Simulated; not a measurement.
C5H12O2: geometry relaxation (part 2 of 2)

The same run, continued: C5H12O2, SMILES OCCCCCO; RKS PBE0-D4/def2-TZVP. The geometry: PBE-D4/def2-SVP start.

Geometry of the input (Å):
```
O  0.3424  1.8580  -2.9334
C  0.4379  1.3191  -1.6268
C  -0.0625  -0.1260  -1.5364
C  0.1789  -0.8101  -0.1848
C  -0.6242  -0.2397  0.9906
C  -0.3020  -0.9201  2.3246
O  1.0668  -0.8306  2.6837
H  -0.5977  1.8242  -3.1902
H  1.5173  1.3507  -1.3599
H  -0.0887  1.9613  -0.8759
H  0.4412  -0.6989  -2.3444
H  -1.1524  -0.1472  -1.7759
H  1.2590  -0.7641  0.0757
H  -0.0559  -1.8933  -0.2785
H  -1.7164  -0.3321  0.7931
H  -0.4328  0.8536  1.0967
H  -0.9713  -0.5143  3.1243
H  -0.5218  -2.0079  2.2508
H  1.2822  0.1173  2.7666
```

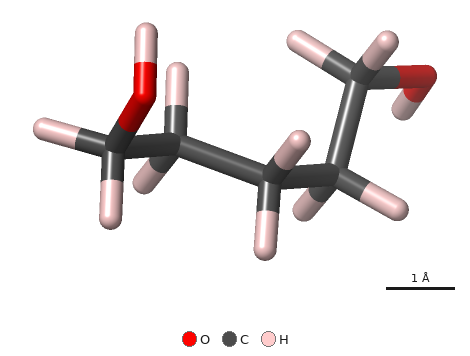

*The geometry at step 4 of the log (stick view, seen at a tilt).*

### Trajectory as extended XYZ (Å, eV, eV/Å), 7 frames, from step=1 to step=7
```
19
Properties=species:S:1:pos:R:3:forces:R:3 step=1 energy=-9467.71605
O     0.3424    1.8580   -2.9334   -0.7560  -0.1454   0.1501
C     0.4379    1.3191   -1.6268    0.2665  -0.0100   0.5847
C    -0.0625   -0.1260   -1.5364   -0.1817  -0.0635  -0.3207
C     0.1789   -0.8101   -0.1848    0.2517  -0.2134   0.1284
C    -0.6242   -0.2397    0.9906   -0.1313   0.3106  -0.0165
C    -0.3020   -0.9201    2.3246   -0.4568  -0.3152  -0.0253
O     1.0668   -0.8306    2.6837   -0.1974   0.7669   0.0228
H    -0.5977    1.8242   -3.1902    0.6831   0.0484   0.1279
H     1.5173    1.3507   -1.3599   -0.5422  -0.0116  -0.1911
H    -0.0887    1.9613   -0.8759    0.2418  -0.3025  -0.5094
H     0.4412   -0.6989   -2.3444   -0.2247   0.2423   0.4192
H    -1.1524   -0.1472   -1.7759    0.5074   0.0144   0.1276
H     1.2590   -0.7641    0.0757   -0.5133  -0.0052  -0.1808
H    -0.0559   -1.8933   -0.2785    0.0859   0.5253   0.0207
H    -1.7164   -0.3321    0.7931    0.5232   0.0002   0.1139
H    -0.4328    0.8536    1.0967   -0.0654  -0.5269  -0.0522
H    -0.9713   -0.5143    3.1243    0.4557  -0.1726  -0.4026
H    -0.5218   -2.0079    2.2508    0.1577   0.5491   0.0360
H     1.2822    0.1173    2.7666   -0.1042  -0.6909  -0.0326
19
Properties=species:S:1:pos:R:3:forces:R:3 step=2 energy=-9467.79132
O     0.3298    1.8477   -2.9035   -0.2204  -0.0002   0.0112
C     0.4370    1.3026   -1.6047    0.0362  -0.0434   0.1587
C    -0.0683   -0.1320   -1.5300    0.0012   0.0168  -0.0703
C     0.1857   -0.8085   -0.1873    0.0229  -0.0745   0.0300
C    -0.6104   -0.2283    0.9771   -0.0151   0.0179   0.0307
C    -0.3055   -0.9158    2.3010   -0.1742  -0.0306   0.0026
O     1.0526   -0.8126    2.6809   -0.0394   0.2292   0.0091
H    -0.6003    1.8162   -3.1572    0.1994   0.0251   0.0145
H     1.5066    1.3331   -1.3519   -0.1752  -0.0143  -0.0603
H    -0.0856    1.9399   -0.8682    0.0894  -0.1100  -0.1536
H     0.4268   -0.7016   -2.3293   -0.0653   0.0914   0.1160
H    -1.1486   -0.1485   -1.7579    0.1677   0.0092   0.0473
H     1.2577   -0.7637    0.0550   -0.1643   0.0040  -0.0530
H    -0.0552   -1.8784   -0.2774    0.0277   0.1529   0.0305
H    -1.6906   -0.3182    0.7800    0.1542   0.0086   0.0128
H    -0.4118    0.8513    1.0836   -0.0157  -0.1844  -0.0036
H    -0.9681   -0.5156    3.0893    0.1295  -0.0693  -0.1216
H    -0.5110   -1.9930    2.2230    0.0528   0.1805  -0.0022
H     1.2591    0.1252    2.7775   -0.0113  -0.2089   0.0012
19
Properties=species:S:1:pos:R:3:forces:R:3 step=3 energy=-9467.79930
O     0.3211    1.8499   -2.9036    0.0019  -0.0224   0.0112
C     0.4340    1.2978   -1.6084    0.0171  -0.0126   0.0427
C    -0.0674   -0.1321   -1.5284   -0.0231   0.0110  -0.0161
C     0.1868   -0.8080   -0.1877    0.0160   0.0098   0.0165
C    -0.6023   -0.2288    0.9769   -0.0010   0.0135   0.0057
C    -0.3082   -0.9142    2.2985   -0.0031  -0.0155  -0.0333
O     1.0451   -0.8090    2.6920   -0.0073   0.0024  -0.0098
H    -0.6044    1.8227   -3.1579   -0.0210   0.0083  -0.0217
H     1.4994    1.3265   -1.3648    0.0248   0.0081  -0.0051
H    -0.0811    1.9317   -0.8746   -0.0097   0.0149   0.0135
H     0.4232   -0.6986   -2.3252    0.0065  -0.0202  -0.0068
H    -1.1428   -0.1476   -1.7505   -0.0244  -0.0075  -0.0078
H     1.2543   -0.7634    0.0475    0.0268  -0.0024   0.0050
H    -0.0556   -1.8726   -0.2731   -0.0021  -0.0120  -0.0132
H    -1.6771   -0.3116    0.7757   -0.0166   0.0048   0.0002
H    -0.3972    0.8427    1.0871    0.0052   0.0290  -0.0035
H    -0.9725   -0.5224    3.0805   -0.0099   0.0082  -0.0005
H    -0.5059   -1.9859    2.2130    0.0042  -0.0285   0.0077
H     1.2506    0.1228    2.8031    0.0156   0.0110   0.0152
19
Properties=species:S:1:pos:R:3:forces:R:3 step=4 energy=-9467.79982
O     0.3166    1.8473   -2.9015    0.0007   0.0035  -0.0017
C     0.4342    1.2957   -1.6064   -0.0020  -0.0097  -0.0040
C    -0.0687   -0.1337   -1.5283    0.0088   0.0063   0.0007
C     0.1898   -0.8071   -0.1876   -0.0076   0.0036  -0.0013
C    -0.5995   -0.2245    0.9750    0.0071  -0.0128   0.0059
C    -0.3089   -0.9144    2.2945   -0.0056   0.0050  -0.0022
O     1.0430   -0.8078    2.6929   -0.0003   0.0006  -0.0068
H    -0.6099    1.8222   -3.1536   -0.0060   0.0041  -0.0072
H     1.5011    1.3242   -1.3677    0.0070   0.0011  -0.0025
H    -0.0784    1.9300   -0.8706   -0.0021   0.0033   0.0055
H     0.4207   -0.7017   -2.3253    0.0021  -0.0026  -0.0055
H    -1.1450   -0.1498   -1.7484   -0.0051  -0.0013   0.0004
H     1.2582   -0.7626    0.0462    0.0050   0.0020   0.0002
H    -0.0534   -1.8718   -0.2724   -0.0009  -0.0076   0.0030
H    -1.6747   -0.3039    0.7724   -0.0059   0.0035  -0.0032
H    -0.3912    0.8468    1.0861    0.0045   0.0039   0.0020
H    -0.9765   -0.5253    3.0752   -0.0070   0.0012   0.0067
H    -0.5040   -1.9869    2.2064    0.0023  -0.0067  -0.0001
H     1.2466    0.1234    2.8131    0.0049   0.0026   0.0100
19
Properties=species:S:1:pos:R:3:forces:R:3 step=5 energy=-9467.80012
O     0.3018    1.8480   -2.9054    0.0017  -0.0014  -0.0020
C     0.4375    1.2932   -1.6133   -0.0012   0.0049   0.0045
C    -0.0662   -0.1355   -1.5299    0.0024   0.0001   0.0011
C     0.1952   -0.8052   -0.1874   -0.0016   0.0045   0.0031
C    -0.5957   -0.2219    0.9744   -0.0021   0.0013  -0.0028
C    -0.3126   -0.9149    2.2939    0.0039   0.0000  -0.0130
O     1.0380   -0.8100    2.6977   -0.0033  -0.0029   0.0071
H    -0.6285    1.8283   -3.1437   -0.0012   0.0006  -0.0004
H     1.5081    1.3203   -1.3901   -0.0014  -0.0012  -0.0039
H    -0.0631    1.9269   -0.8684   -0.0006  -0.0005  -0.0006
H     0.4194   -0.7058   -2.3278   -0.0010  -0.0037   0.0032
H    -1.1434   -0.1510   -1.7456   -0.0035   0.0011  -0.0016
H     1.2638   -0.7569    0.0454   -0.0002  -0.0013   0.0034
H    -0.0454   -1.8710   -0.2686    0.0016   0.0006  -0.0025
H    -1.6706   -0.2968    0.7673   -0.0024   0.0001  -0.0019
H    -0.3842    0.8487    1.0880    0.0037  -0.0027   0.0009
H    -0.9842   -0.5279    3.0726    0.0032  -0.0024  -0.0017
H    -0.5069   -1.9874    2.2013   -0.0007  -0.0001   0.0037
H     1.2369    0.1191    2.8397    0.0027   0.0032   0.0034
19
Properties=species:S:1:pos:R:3:forces:R:3 step=6 energy=-9467.80021
O     0.2937    1.8463   -2.9105   -0.0016  -0.0010  -0.0012
C     0.4388    1.2928   -1.6188    0.0015   0.0036   0.0009
C    -0.0655   -0.1353   -1.5300    0.0007  -0.0022  -0.0004
C     0.1989   -0.8024   -0.1867   -0.0025   0.0028  -0.0002
C    -0.5926   -0.2195    0.9747    0.0009   0.0006  -0.0025
C    -0.3143   -0.9168    2.2930   -0.0008   0.0007   0.0004
O     1.0343   -0.8132    2.7040   -0.0003   0.0058   0.0013
H    -0.6387    1.8295   -3.1412    0.0028  -0.0010   0.0027
H     1.5112    1.3189   -1.4045   -0.0029  -0.0002  -0.0006
H    -0.0553    1.9277   -0.8705    0.0001  -0.0018  -0.0017
H     0.4169   -0.7087   -2.3277   -0.0008   0.0004   0.0010
H    -1.1435   -0.1505   -1.7425    0.0008   0.0000   0.0009
H     1.2676   -0.7522    0.0458   -0.0004   0.0000   0.0000
H    -0.0399   -1.8687   -0.2667    0.0013   0.0007  -0.0014
H    -1.6673   -0.2908    0.7647    0.0027  -0.0009   0.0026
H    -0.3777    0.8500    1.0915    0.0009  -0.0007   0.0001
H    -0.9892   -0.5326    3.0700    0.0004  -0.0008   0.0006
H    -0.5082   -1.9890    2.1966   -0.0002   0.0011  -0.0002
H     1.2308    0.1145    2.8588   -0.0025  -0.0070  -0.0021
19
Properties=species:S:1:pos:R:3:forces:R:3 step=7 energy=-9467.80022
O     0.2927    1.8454   -2.9119    0.0003   0.0006  -0.0008
C     0.4385    1.2932   -1.6198   -0.0008   0.0004  -0.0014
C    -0.0653   -0.1351   -1.5298    0.0000   0.0000   0.0007
C     0.1998   -0.8014   -0.1863    0.0001  -0.0007   0.0009
C    -0.5916   -0.2187    0.9751   -0.0005   0.0005  -0.0010
C    -0.3150   -0.9173    2.2931    0.0016   0.0003   0.0004
O     1.0333   -0.8154    2.7052    0.0001  -0.0007   0.0009
H    -0.6397    1.8280   -3.1421    0.0004  -0.0007   0.0011
H     1.5109    1.3199   -1.4059   -0.0006  -0.0001   0.0003
H    -0.0558    1.9284   -0.8720    0.0000  -0.0003  -0.0002
H     0.4168   -0.7088   -2.3274    0.0000   0.0005   0.0003
H    -1.1434   -0.1506   -1.7417    0.0005   0.0002   0.0002
H     1.2685   -0.7506    0.0458   -0.0002   0.0000  -0.0004
H    -0.0383   -1.8678   -0.2663    0.0005   0.0001   0.0005
H    -1.6662   -0.2889    0.7649   -0.0001   0.0003   0.0000
H    -0.3757    0.8505    1.0929    0.0001  -0.0003  -0.0001
H    -0.9902   -0.5333    3.0700    0.0000   0.0000  -0.0004
H    -0.5098   -1.9893    2.1956   -0.0004   0.0005  -0.0005
H     1.2306    0.1120    2.8605   -0.0007  -0.0006  -0.0008
```

### Key numbers

```tsv
quantity	value
outcome	converged
total energy	−9467.8003 eV
mean-field energy	−9467.4980 eV
dispersion energy	−0.3023 eV
SCF solution under orbital rotations	stable
largest force (length of the vector) at the end	0.002 eV/Å
dipole moment	2.30 D
hardware	2 CPU threads and a GPU, shared host
wall time	16 s (CPU time 19 s)
peak memory	0.91 GiB
```

Hardware: one NVIDIA H100 GPU, with 2 threads of AMD EPYC 7R13. The machine and GPU were shared, and the program was a development build.
